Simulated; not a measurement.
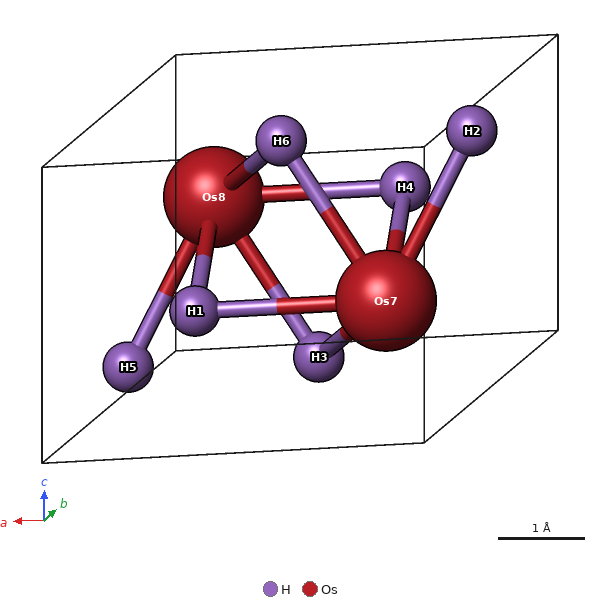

*The structure as given in the input (ball-and-stick view of the cell of the calculation, seen at an oblique angle; atoms are numbered from 1 in the order of the input).*

**Geometry relaxation of OsH3 (part 1 of 2)**

System: OsH3 (8 atoms in the cell).
Method: DFT PBE, scalar-relativistic, plane waves, PAW, no spin polarisation.

The structure was made by swapping elements on the sites of another compound; it need not be a known phase. It belongs to a series of runs on one base structure; here: Ni3Sn (D0_19) type (P6_3/mmc, No. 194). Figures and captions count atoms from 1; the log counts them from 0 in places.

### The program's output
```
Engine: dft, x86_64-unknown-linux-gnu
Pseudopotentials: kind: paw
Pseudopotential: H, paw, valence charge 1, recommended cutoff 420 eV (normal), H.paw
Pseudopotential: Os, paw, valence charge 16, recommended cutoff 420 eV (normal), Os.paw
Functional definition: PBE
  parameter kappa = 0.804
  parameter beta = 0.06672455060314922
  exchange = pbe_x(kappa = kappa, mu = beta*pi^2/3)
  correlation = pbe_c(beta = beta)
Crystal: 8 atoms, lattice volume = 63.947 Å³
Basis set: ecut = 420 eV, 1255 PW (Γ), exchange–correlation on 64×64×50 points (8 copies of the dense FFT grid, shifted against one another)
Bands: 27, of which v1, the nominal top of the filled ones, is band 19 counted from 1 (18 counted from 0)
Symmetry: 24 space group operations
Space group: P63/mmc (ITA 194), of the structure as read, at distance tolerance 4.0e-5 Å
k-points: 28 of 216
Non-local potential: H, projectors of the file, l = 0: 2, l = 1: 1
Non-local potential: Os, projectors of the file, l = 0: 3, l = 1: 2, l = 2: 2, l = 3: 1
PAW form: soft (Blöchl's): semilocal exchange-correlation on the pseudo side does not see the compensation charge
PAW one-centre angular grid: H, 110 points (default); XC on 64 Gauss nodes
PAW one-centre angular grid: Os, 590 points (default); XC on 64 Gauss nodes
Initial density: superposition of atomic densities (neutral atoms: chi_scale 0, normalization atom), corrected by the library's trained network
Initial wavefunctions: pseudopotential atomic-orbital guess
Functional: x = pbe(κ = 0.804, μ = 0.2195149727645171), c = pbe(β = 0.06672455060314922)
SCF iter   1: F=—  HF=-22856.575031 eV  |F-HF|=—  |Δ(HF+E_count)|=         —  Δρ=1.34e-2  dr2=1.03e-1  ethr=1.77e-3  ⟨swp⟩=4.8  Hψ=2763  notcnv=0  defer=3
preconditioner: auto → Kerker (q_TF=auto, 2.502 Å⁻¹)  [metal: Δε(μ)=0.071 eV  Ē_g=7.071 eV  σ=0.100 eV  W_gap=0.38  n_scr=20 (ndim 8)  ℏωp=21.8 eV  f_vac=0.000  D(μ)=5.07/eV (n_scr^D=58)]
SCF iter   2: F=—  HF=-22856.561519 eV  |F-HF|=—  |Δ(HF+E_count)|=   1.35e-2  Δρ=6.20e-3  dr2=2.71e-2  ethr=2.72e-4  ⟨swp⟩=1.0  Hψ=980  notcnv=0  defer=11
SCF iter   3: F=—  HF=-22856.557071 eV  |F-HF|=—  |Δ(HF+E_count)|=   4.45e-3  Δρ=1.11e-3  dr2=8.88e-4  ethr=7.12e-5  ⟨swp⟩=2.0  Hψ=954  notcnv=0  defer=11
SCF iter   4: F=—  HF=-22856.556947 eV  |F-HF|=—  |Δ(HF+E_count)|=   1.24e-4  Δρ=2.03e-4  dr2=2.03e-5  ethr=2.34e-6  ⟨swp⟩=2.0  Hψ=948  notcnv=0  defer=11
SCF iter   5: F=—  HF=-22856.556955 eV  |F-HF|=—  |Δ(HF+E_count)|=   8.03e-6  Δρ=4.62e-5  dr2=9.78e-7  ethr=5.35e-8  ⟨swp⟩=2.3  Hψ=904  notcnv=0  defer=11
SCF iter   6: F=-22856.556956 eV  HF=-22856.556956 eV  |F-HF|=3.76e-8  |Δ(HF+E_count)|=   6.84e-7  Δρ=9.75e-6  dr2=8.58e-8  ethr=2.63e-10  ⟨swp⟩=8.0  Hψ=3127  notcnv=0
SCF 1 converged in 6 iterations: F = -22856.556956 eV  dr2 = 8.58e-8
  greatest PAW one-centre occupation: 1.000 electrons in one spin orbital (limit 2), on the Os atom at site 7 (counted from 0), in its partial waves of l = 0
relax step   1: F+E_penalty+E_count = -22856.55695587 eV  Δ(F+E_penalty+E_count) = +0.000e0 eV  max|allowed force component| = 5.686e-1 eV/Å  Δτ_max = 0.0000 Å  P = -37.540 GPa  Ω = 63.947 Å³  (6 SCF iters, dr2 threshold 1.00e-7 eV, accepted)
Crystal: 8 atoms, lattice volume = 55.477 Å³
Basis set: ecut = 420 eV, 1097 PW (Γ), exchange–correlation on 64×64×50 points (8 copies of the dense FFT grid, shifted against one another)
Initial density: handed on by an earlier stage of this run
Initial wavefunctions: those handed on with the density
iter 1 solved again at ethr=9.14e-5 eV; its pass at ethr=3.10e-3 eV (dr2=3.47e-2 eV) is discarded
SCF iter   1: F=—  HF=-22858.394365 eV  |F-HF|=—  |Δ(HF+E_count)|=         —  Δρ=8.75e-3  dr2=3.51e-2  ethr=9.14e-5  ⟨swp⟩=1.2  Hψ=3743  notcnv=0
preconditioner: auto → Kerker (q_TF=auto, 2.562 Å⁻¹)  [metal: Δε(μ)=0.028 eV  Ē_g=8.200 eV  σ=0.100 eV  W_gap=0.15  n_scr=20 (ndim 8)  ℏωp=23.4 eV  f_vac=0.000  D(μ)=3.94/eV (n_scr^D=44)]
SCF iter   2: F=—  HF=-22858.390005 eV  |F-HF|=—  |Δ(HF+E_count)|=   4.36e-3  Δρ=5.26e-3  dr2=1.36e-2  ethr=9.14e-5  ⟨swp⟩=1.0  Hψ=756  notcnv=0
SCF iter   3: F=—  HF=-22858.387465 eV  |F-HF|=—  |Δ(HF+E_count)|=   2.54e-3  Δρ=9.03e-4  dr2=7.61e-4  ethr=3.57e-5  ⟨swp⟩=2.2  Hψ=1058  notcnv=0
SCF iter   4: F=—  HF=-22858.387510 eV  |F-HF|=—  |Δ(HF+E_count)|=   4.51e-5  Δρ=2.86e-4  dr2=7.64e-5  ethr=2.00e-6  ⟨swp⟩=2.0  Hψ=884  notcnv=0
SCF iter   5: F=—  HF=-22858.387529 eV  |F-HF|=—  |Δ(HF+E_count)|=   1.84e-5  Δρ=6.74e-5  dr2=3.96e-6  ethr=2.01e-7  ⟨swp⟩=2.0  Hψ=951  notcnv=0
SCF iter   6: F=-22858.387529 eV  HF=-22858.387529 eV  |F-HF|=1.54e-8  |Δ(HF+E_count)|=   7.18e-7  Δρ=1.27e-5  dr2=5.59e-8  ethr=2.11e-9  ⟨swp⟩=5.1  Hψ=3003  notcnv=0
SCF 2 converged in 6 iterations: F = -22858.387529 eV  dr2 = 5.59e-8
relax step   2: F+E_penalty+E_count = -22858.38752948 eV  Δ(F+E_penalty+E_count) = -1.831e0 eV  max|allowed force component| = 2.687e-1 eV/Å  Δτ_max = 0.0275 Å  P = -26.126 GPa  Ω = 55.477 Å³  energy of the carried Pulay correction = +9.692e-3 eV  (6 SCF iters, dr2 threshold 8.00e-7 eV, accepted)
Crystal: 8 atoms, lattice volume = 48.664 Å³
Basis set: ecut = 420 eV, 935 PW (Γ), exchange–correlation on 64×64×50 points (8 copies of the dense FFT grid, shifted against one another)
iter 1 solved again at ethr=1.29e-4 eV; its pass at ethr=3.10e-3 eV (dr2=4.91e-2 eV) is discarded
SCF iter   1: F=—  HF=-22859.219003 eV  |F-HF|=—  |Δ(HF+E_count)|=         —  Δρ=1.18e-2  dr2=4.85e-2  ethr=1.29e-4  ⟨swp⟩=1.4  Hψ=3809  notcnv=0
preconditioner: auto → Kerker (q_TF=auto, 2.618 Å⁻¹)  [metal: Δε(μ)=0.046 eV  Ē_g=9.349 eV  σ=0.100 eV  W_gap=0.24  n_scr=20 (ndim 8)  ℏωp=25.0 eV  f_vac=0.000  D(μ)=3.85/eV (n_scr^D=46)]
SCF iter   2: F=—  HF=-22859.213060 eV  |F-HF|=—  |Δ(HF+E_count)|=   5.94e-3  Δρ=6.93e-3  dr2=1.73e-2  ethr=1.28e-4  ⟨swp⟩=1.0  Hψ=756  notcnv=0
SCF iter   3: F=—  HF=-22859.210297 eV  |F-HF|=—  |Δ(HF+E_count)|=   2.76e-3  Δρ=1.06e-3  dr2=5.78e-4  ethr=4.56e-5  ⟨swp⟩=2.0  Hψ=1026  notcnv=0
SCF iter   4: F=—  HF=-22859.210370 eV  |F-HF|=—  |Δ(HF+E_count)|=   7.31e-5  Δρ=2.79e-4  dr2=6.34e-5  ethr=1.52e-6  ⟨swp⟩=2.1  Hψ=891  notcnv=0
SCF iter   5: F=—  HF=-22859.210383 eV  |F-HF|=—  |Δ(HF+E_count)|=   1.26e-5  Δρ=6.60e-5  dr2=3.56e-6  ethr=1.67e-7  ⟨swp⟩=2.0  Hψ=952  notcnv=0
SCF iter   6: F=-22859.210383 eV  HF=-22859.210383 eV  |F-HF|=2.04e-9  |Δ(HF+E_count)|=   9.36e-8  Δρ=1.30e-5  dr2=5.11e-8  ethr=2.11e-9  ⟨swp⟩=5.2  Hψ=3013  notcnv=0
SCF 3 converged in 6 iterations: F = -22859.210383 eV  dr2 = 5.11e-8
relax step   3: F+E_penalty+E_count = -22859.21038298 eV  Δ(F+E_penalty+E_count) = -8.229e-1 eV  max|allowed force component| = 7.254e-2 eV/Å  Δτ_max = 0.0066 Å  P = -5.316 GPa  Ω = 48.664 Å³  energy of the carried Pulay correction = +1.855e-2 eV  (6 SCF iters, dr2 threshold 8.00e-7 eV, accepted)
Crystal: 8 atoms, lattice volume = 45.496 Å³
Basis set: ecut = 420 eV, 887 PW (Γ), exchange–correlation on 64×64×50 points (8 copies of the dense FFT grid, shifted against one another)
iter 1 solved again at ethr=1.77e-4 eV; its pass at ethr=3.10e-3 eV (dr2=6.71e-2 eV) is discarded
SCF iter   1: F=—  HF=-22859.634702 eV  |F-HF|=—  |Δ(HF+E_count)|=         —  Δρ=1.42e-2  dr2=6.55e-2  ethr=1.77e-4  ⟨swp⟩=1.6  Hψ=4263  notcnv=0
preconditioner: auto → Kerker (q_TF=auto, 2.648 Å⁻¹)  [metal: Δε(μ)=0.098 eV  Ē_g=10.047 eV  σ=0.100 eV  W_gap=0.47  n_scr=20 (ndim 8)  ℏωp=25.8 eV  f_vac=0.000  D(μ)=2.07/eV (n_scr^D=20)]
SCF iter   2: F=—  HF=-22859.625462 eV  |F-HF|=—  |Δ(HF+E_count)|=   9.24e-3  Δρ=8.08e-3  dr2=2.14e-2  ethr=1.72e-4  ⟨swp⟩=1.0  Hψ=756  notcnv=0
SCF iter   3: F=—  HF=-22859.621646 eV  |F-HF|=—  |Δ(HF+E_count)|=   3.82e-3  Δρ=9.54e-4  dr2=2.62e-4  ethr=5.64e-5  ⟨swp⟩=2.1  Hψ=999  notcnv=0
SCF iter   4: F=—  HF=-22859.621647 eV  |F-HF|=—  |Δ(HF+E_count)|=   3.64e-7  Δρ=1.07e-4  dr2=2.36e-6  ethr=6.89e-7  ⟨swp⟩=2.5  Hψ=1034  notcnv=0
iter 5 did not close the SCF: its close was put off for the readings that it lacked (scf_convergence_deferred on its scf_iter line)
SCF iter   5: F=-22859.621649 eV  HF=-22859.621649 eV  |F-HF|=8.90e-8  |Δ(HF+E_count)|=   2.22e-6  Δρ=2.10e-5  dr2=1.62e-7  ethr=6.21e-9  ⟨swp⟩=2.4  Hψ=1193  notcnv=0
SCF iter   6: F=-22859.621649 eV  HF=-22859.621649 eV  |F-HF|=3.03e-9  |Δ(HF+E_count)|=   1.21e-7  Δρ=4.56e-6  dr2=1.52e-8  ethr=4.27e-10  ⟨swp⟩=2.0  Hψ=2361  notcnv=0
SCF 4 converged in 6 iterations: F = -22859.621649 eV  dr2 = 1.52e-8
relax step   4: F+E_penalty+E_count = -22859.62164911 eV  Δ(F+E_penalty+E_count) = -4.113e-1 eV  max|allowed force component| = 3.332e-1 eV/Å  Δτ_max = 0.0174 Å  P = +9.542 GPa  Ω = 45.496 Å³  energy of the carried Pulay correction = +2.305e-2 eV  (6 SCF iters, dr2 threshold 8.00e-7 eV, accepted)
Crystal: 8 atoms, lattice volume = 45.677 Å³
Basis set: ecut = 420 eV, 889 PW (Γ), exchange–correlation on 64×64×50 points (8 copies of the dense FFT grid, shifted against one another)
iter 1 solved again at ethr=6.55e-5 eV; its pass at ethr=3.10e-3 eV (dr2=2.49e-2 eV) is discarded
SCF iter   1: F=—  HF=-22859.842972 eV  |F-HF|=—  |Δ(HF+E_count)|=         —  Δρ=8.18e-3  dr2=2.48e-2  ethr=6.55e-5  ⟨swp⟩=1.4  Hψ=4231  notcnv=0
preconditioner: auto → Kerker (q_TF=auto, 2.646 Å⁻¹)  [metal: Δε(μ)=0.030 eV  Ē_g=10.050 eV  σ=0.100 eV  W_gap=0.16  n_scr=20 (ndim 8)  ℏωp=25.8 eV  f_vac=0.000  D(μ)=3.99/eV (n_scr^D=58)]
SCF iter   2: F=—  HF=-22859.839687 eV  |F-HF|=—  |Δ(HF+E_count)|=   3.29e-3  Δρ=4.91e-3  dr2=1.02e-2  ethr=6.54e-5  ⟨swp⟩=1.0  Hψ=756  notcnv=0
SCF iter   3: F=—  HF=-22859.836801 eV  |F-HF|=—  |Δ(HF+E_count)|=   2.89e-3  Δρ=5.79e-4  dr2=1.88e-4  ethr=2.68e-5  ⟨swp⟩=2.5  Hψ=1027  notcnv=0
SCF iter   4: F=—  HF=-22859.836772 eV  |F-HF|=—  |Δ(HF+E_count)|=   2.86e-5  Δρ=1.74e-4  dr2=1.11e-5  ethr=4.95e-7  ⟨swp⟩=2.1  Hψ=983  notcnv=0
iter 5 did not close the SCF: its close was put off for the readings that it lacked (scf_convergence_deferred on its scf_iter line)
SCF iter   5: F=-22859.836776 eV  HF=-22859.836776 eV  |F-HF|=2.58e-7  |Δ(HF+E_count)|=   3.50e-6  Δρ=3.81e-5  dr2=6.75e-7  ethr=2.93e-8  ⟨swp⟩=2.1  Hψ=968  notcnv=0
SCF iter   6: F=-22859.836776 eV  HF=-22859.836776 eV  |F-HF|=1.16e-8  |Δ(HF+E_count)|=   3.76e-7  Δρ=5.51e-6  dr2=6.84e-9  ethr=1.78e-9  ⟨swp⟩=2.3  Hψ=2534  notcnv=0
SCF 5 converged in 6 iterations: F = -22859.836776 eV  dr2 = 6.84e-9
relax step   5: F+E_penalty+E_count = -22859.83677622 eV  Δ(F+E_penalty+E_count) = -2.151e-1 eV  max|allowed force component| = 3.119e-1 eV/Å  Δτ_max = 0.0226 Å  P = +7.707 GPa  Ω = 45.677 Å³  energy of the carried Pulay correction = +2.278e-2 eV  (6 SCF iters, dr2 threshold 8.00e-7 eV, accepted)
Crystal: 8 atoms, lattice volume = 47.299 Å³
Basis set: ecut = 420 eV, 901 PW (Γ), exchange–correlation on 64×64×50 points (8 copies of the dense FFT grid, shifted against one another)
iter 1 solved again at ethr=8.88e-5 eV; its pass at ethr=3.10e-3 eV (dr2=3.37e-2 eV) is discarded
SCF iter   1: F=—  HF=-22859.948760 eV  |F-HF|=—  |Δ(HF+E_count)|=         —  Δρ=9.04e-3  dr2=3.38e-2  ethr=8.88e-5  ⟨swp⟩=1.2  Hψ=4171  notcnv=0
preconditioner: auto → Kerker (q_TF=auto, 2.631 Å⁻¹)  [metal: Δε(μ)=0.061 eV  Ē_g=9.681 eV  σ=0.100 eV  W_gap=0.31  n_scr=20 (ndim 8)  ℏωp=25.3 eV  f_vac=0.000  D(μ)=3.05/eV (n_scr^D=28)]
SCF iter   2: F=—  HF=-22859.943624 eV  |F-HF|=—  |Δ(HF+E_count)|=   5.14e-3  Δρ=5.46e-3  dr2=1.46e-2  ethr=8.88e-5  ⟨swp⟩=1.0  Hψ=756  notcnv=0
SCF iter   3: F=—  HF=-22859.938392 eV  |F-HF|=—  |Δ(HF+E_count)|=   5.23e-3  Δρ=7.84e-4  dr2=3.18e-4  ethr=3.86e-5  ⟨swp⟩=2.1  Hψ=991  notcnv=0
SCF iter   4: F=—  HF=-22859.938357 eV  |F-HF|=—  |Δ(HF+E_count)|=   3.53e-5  Δρ=2.18e-4  dr2=1.27e-5  ethr=8.36e-7  ⟨swp⟩=2.1  Hψ=1019  notcnv=0
iter 5 did not close the SCF: its close was put off for the readings that it lacked (scf_convergence_deferred on its scf_iter line)
SCF iter   5: F=-22859.938368 eV  HF=-22859.938368 eV  |F-HF|=4.02e-7  |Δ(HF+E_count)|=   1.08e-5  Δρ=3.82e-5  dr2=6.56e-7  ethr=3.34e-8  ⟨swp⟩=2.0  Hψ=923  notcnv=0
SCF iter   6: F=-22859.938368 eV  HF=-22859.938368 eV  |F-HF|=1.42e-8  |Δ(HF+E_count)|=   5.31e-7  Δρ=6.73e-6  dr2=1.24e-8  ethr=1.73e-9  ⟨swp⟩=2.2  Hψ=2502  notcnv=0
SCF 6 converged in 6 iterations: F = -22859.938368 eV  dr2 = 1.24e-8
relax step   6: F+E_penalty+E_count = -22859.93836848 eV  Δ(F+E_penalty+E_count) = -1.016e-1 eV  max|allowed force component| = 6.305e-2 eV/Å  Δτ_max = 0.1018 Å  P = -2.924 GPa  Ω = 47.299 Å³  energy of the carried Pulay correction = +2.046e-2 eV  (6 SCF iters, dr2 threshold 8.00e-7 eV, accepted)
Crystal: 8 atoms, lattice volume = 46.851 Å³
iter 1 solved again at ethr=3.31e-6 eV; its pass at ethr=3.10e-3 eV (dr2=1.26e-3 eV) is discarded
SCF iter   1: F=—  HF=-22859.951223 eV  |F-HF|=—  |Δ(HF+E_count)|=         —  Δρ=1.86e-3  dr2=1.07e-3  ethr=3.31e-6  ⟨swp⟩=1.9  Hψ=3864  notcnv=0
preconditioner: auto → Kerker (q_TF=auto, 2.635 Å⁻¹)  [metal: Δε(μ)=0.019 eV  Ē_g=9.802 eV  σ=0.100 eV  W_gap=0.11  n_scr=20 (ndim 8)  ℏωp=25.4 eV  f_vac=0.000  D(μ)=2.88/eV (n_scr^D=22)]
SCF iter   2: F=—  HF=-22859.951091 eV  |F-HF|=—  |Δ(HF+E_count)|=   1.32e-4  Δρ=1.15e-3  dr2=4.20e-4  ethr=2.81e-6  ⟨swp⟩=1.0  Hψ=756  notcnv=0
SCF iter   3: F=—  HF=-22859.951001 eV  |F-HF|=—  |Δ(HF+E_count)|=   8.97e-5  Δρ=9.09e-5  dr2=1.74e-6  ethr=1.11e-6  ⟨swp⟩=1.9  Hψ=985  notcnv=0
iter 4 did not close the SCF: its close was put off for the readings that it lacked (scf_convergence_deferred on its scf_iter line)
SCF iter   4: F=-22859.951002 eV  HF=-22859.951002 eV  |F-HF|=3.36e-8  |Δ(HF+E_count)|=   1.12e-6  Δρ=1.54e-5  dr2=7.86e-8  ethr=4.57e-9  ⟨swp⟩=2.0  Hψ=969  notcnv=0
iter 5 did not close the SCF: its close was put off for the readings that it lacked (scf_convergence_deferred on its scf_iter line)
SCF iter   5: F=-22859.951002 eV  HF=-22859.951002 eV  |F-HF|=3.20e-10  |Δ(HF+E_count)|=   4.84e-8  Δρ=3.81e-6  dr2=9.20e-9  ethr=2.07e-10  ⟨swp⟩=2.1  Hψ=933  notcnv=0
SCF iter   6: F=-22859.951002 eV  HF=-22859.951002 eV  |F-HF|=7.28e-11  |Δ(HF+E_count)|=   2.55e-9  Δρ=7.35e-7  dr2=2.54e-10  ethr=2.42e-11  ⟨swp⟩=1.0  Hψ=1881  notcnv=0
SCF 7 converged in 6 iterations: F = -22859.951002 eV  dr2 = 2.54e-10
relax step   7: F+E_penalty+E_count = -22859.95100232 eV  Δ(F+E_penalty+E_count) = -1.263e-2 eV  max|allowed force component| = 1.376e-2 eV/Å  Δτ_max = 0.0084 Å  P = -0.215 GPa  Ω = 46.851 Å³  energy of the carried Pulay correction = +2.109e-2 eV  (6 SCF iters, dr2 threshold 8.00e-7 eV, accepted)
Crystal: 8 atoms, lattice volume = 46.831 Å³
iter 1 solved again at ethr=2.02e-7 eV; its pass at ethr=3.10e-3 eV (dr2=7.69e-5 eV) is discarded
SCF iter   1: F=—  HF=-22859.951862 eV  |F-HF|=—  |Δ(HF+E_count)|=         —  Δρ=5.65e-4  dr2=7.89e-5  ethr=2.02e-7  ⟨swp⟩=2.9  Hψ=3718  notcnv=0
preconditioner: auto → Kerker (q_TF=auto, 2.635 Å⁻¹)  [metal: Δε(μ)=0.087 eV  Ē_g=9.822 eV  σ=0.100 eV  W_gap=0.41  n_scr=20 (ndim 8)  ℏωp=25.5 eV  f_vac=0.000  D(μ)=2.78/eV (n_scr^D=22)]
SCF iter   2: F=—  HF=-22859.951855 eV  |F-HF|=—  |Δ(HF+E_count)|=   7.50e-6  Δρ=3.38e-4  dr2=3.03e-5  ethr=2.02e-7  ⟨swp⟩=1.0  Hψ=756  notcnv=0
iter 3 did not close the SCF: its close was put off for the readings that it lacked (scf_convergence_deferred on its scf_iter line)
SCF iter   3: F=-22859.951849 eV  HF=-22859.951849 eV  |F-HF|=1.29e-8  |Δ(HF+E_count)|=   5.76e-6  Δρ=2.98e-5  dr2=2.31e-7  ethr=7.96e-8  ⟨swp⟩=1.1  Hψ=791  notcnv=0
iter 4 did not close the SCF: its close was put off for the readings that it lacked (scf_convergence_deferred on its scf_iter line)
SCF iter   4: F=-22859.951849 eV  HF=-22859.951849 eV  |F-HF|=1.12e-9  |Δ(HF+E_count)|=   7.63e-8  Δρ=4.60e-6  dr2=5.78e-9  ethr=6.07e-10  ⟨swp⟩=2.0  Hψ=1035  notcnv=0
iter 5 did not close the SCF: its close was put off for the readings that it lacked (scf_convergence_deferred on its scf_iter line)
SCF iter   5: F=-22859.951849 eV  HF=-22859.951849 eV  |F-HF|=1.09e-10  |Δ(HF+E_count)|=   2.20e-9  Δρ=1.01e-6  dr2=2.62e-10  ethr=1.52e-11  ⟨swp⟩=2.2  Hψ=1065  notcnv=0
SCF iter   6: F=-22859.951849 eV  HF=-22859.951849 eV  |F-HF|=3.64e-12  |Δ(HF+E_count)|=  1.38e-10  Δρ=1.97e-7  dr2=1.69e-11  ethr=1.00e-12  ⟨swp⟩=1.0  Hψ=1731  notcnv=0
SCF 8 converged in 6 iterations: F = -22859.951849 eV  dr2 = 1.69e-11
relax step   8: F+E_penalty+E_count = -22859.95184892 eV  Δ(F+E_penalty+E_count) = -8.466e-4 eV  max|allowed force component| = 3.030e-3 eV/Å  Δτ_max = 0.0036 Å  P = +0.107 GPa  Ω = 46.831 Å³  energy of the carried Pulay correction = +2.112e-2 eV  (6 SCF iters, dr2 threshold 8.00e-7 eV, accepted)
Basis set: ecut = 420 eV, 901 PW (Γ), exchange–correlation on 54×54×54 points (8 copies of the dense FFT grid, shifted against one another)
Initial wavefunctions: pseudopotential atomic-orbital guess (no wavefunctions were taken with the density)
iter 1 solved again at ethr=1.41e-7 eV; its pass at ethr=3.10e-3 eV (dr2=5.36e-5 eV) is discarded
SCF iter   1: F=—  HF=-22859.939878 eV  |F-HF|=—  |Δ(HF+E_count)|=         —  Δρ=9.80e-4  dr2=4.63e-5  ethr=1.41e-7  ⟨swp⟩=3.0  Hψ=4797  notcnv=0
preconditioner: auto → Kerker (q_TF=auto, 2.635 Å⁻¹)  [metal: Δε(μ)=0.087 eV  Ē_g=9.822 eV  σ=0.100 eV  W_gap=0.41  n_scr=20 (ndim 8)  ℏωp=25.5 eV  f_vac=0.000  D(μ)=2.77/eV (n_scr^D=22)]
SCF iter   2: F=—  HF=-22859.940100 eV  |F-HF|=—  |Δ(HF+E_count)|=   2.22e-4  Δρ=5.20e-4  dr2=1.29e-5  ethr=1.22e-7  ⟨swp⟩=1.2  Hψ=812  notcnv=0
SCF iter   3: F=—  HF=-22859.940175 eV  |F-HF|=—  |Δ(HF+E_count)|=   7.45e-5  Δρ=1.79e-5  dr2=7.33e-8  ethr=3.39e-8  ⟨swp⟩=2.4  Hψ=1232  notcnv=0
SCF iter   4: F=—  HF=-22859.940177 eV  |F-HF|=—  |Δ(HF+E_count)|=   2.15e-6  Δρ=3.09e-6  dr2=4.72e-9  ethr=1.93e-10  ⟨swp⟩=2.4  Hψ=1060  notcnv=0
iter 5 did not close the SCF: its close was put off for the readings that it lacked (scf_convergence_deferred on its scf_iter line)
SCF iter   5: F=-22859.940177 eV  HF=-22859.940177 eV  |F-HF|=4.37e-11  |Δ(HF+E_count)|=  8.66e-10  Δρ=4.92e-7  dr2=1.39e-10  ethr=1.24e-11  ⟨swp⟩=2.1  Hψ=1007  notcnv=0
SCF iter   6: F=-22859.940177 eV  HF=-22859.940177 eV  |F-HF|=1.09e-11  |Δ(HF+E_count)|=  3.64e-12  Δρ=1.26e-7  dr2=7.78e-12  ethr=1.00e-12  ⟨swp⟩=2.0  Hψ=1855  notcnv=0
SCF 9 converged in 6 iterations: F = -22859.940177 eV  dr2 = 7.78e-12
relax step   9: F+E_penalty+E_count = -22859.94017704 eV  Δ(F+E_penalty+E_count) = +1.167e-2 eV  max|allowed force component| = 2.938e-3 eV/Å  Δτ_max = 0.0000 Å  P = +0.028 GPa  Ω = 46.831 Å³  stress off target by 3.27e-1 GPa  SCF on the basis re-selected at this cell (its energy is not comparable with the rows above)  (6 SCF iters)
```

Time and hardware: the PBE cell relaxation behind this (8 atoms in its input) needed 23 s (wall time) on one thread of Intel Xeon at 2.7 GHz, with a peak memory of 0.38 GiB. Command: `dft run input.yaml --threads 1 --pin off --max-ram 2560MiB --backend cpu --events-out ev --progress --plain --runs-dir out`. The host was shared, and the program was a development build.
